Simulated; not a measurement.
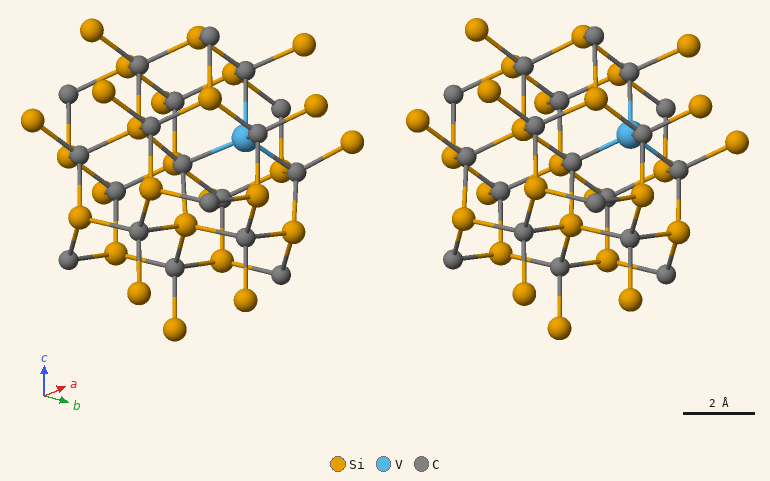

Two geometries of a defect cell of composition Si$_{47}$VC$_{48}$ (cell charge −1), drawn at one scale. One is the start of a relaxation, the other its converged end. A ball-and-stick model of the atoms within 5.0 Å of the atom that moves most (axes of the cell of the calculation (origin shifted)), seen from a free direction.

Level of theory: DFT, PBEsol, PAW, plane waves. Set-up: plane-wave cutoff 420 eV; k-point mesh 1 × 1 × 1; mesh shifted by (0.25, 0.25, 0.25); collinear spin; atoms relaxed in a fixed cell; force threshold 0.03 eV/Å; at most 80 steps.

> Which geometry has the lower energy?

The left one is the relaxed one. The energy falls by 2.079 eV per cell of the calculation in 4 geometry steps. The largest force component goes from 2.6 to 0.015 eV/Å. A C atom moves most: 0.15 Å roughly along [−3 −2 −1]. By element the largest moves are C 0.15 Å, V 0.10 Å, Si 0.06 Å. The cell doesn't change. Among the contacts that change: C–V 1.835 → 1.985 Å, C–V 1.914 → 2.045 Å, C–V 1.874 → 1.990 Å, C–Si 1.957 → 1.886 Å. Among the angles between lasting bonds that change: Si–C–V 110.3° → 103.4°, Si–C–Si 107.4° → 112.6°, C–V–C 112.0° → 107.0°.

Limits of the set-up: the cell is charged, on a uniform background, and energies carry no finite-size correction.

Timing: the PBEsol relaxation behind this (96 atoms in its input) needed 9.5 s on one NVIDIA H100 GPU, with 4 threads of AMD EPYC 7R13. Launch command: `dft run in.yaml --threads 4 --pin off --max-ram 42750MiB --runs-dir r --events-out ev --progress --plain --backend cuda --devices 0, --max-vram 37GiB`. The host was shared with other jobs. The program was a development build.
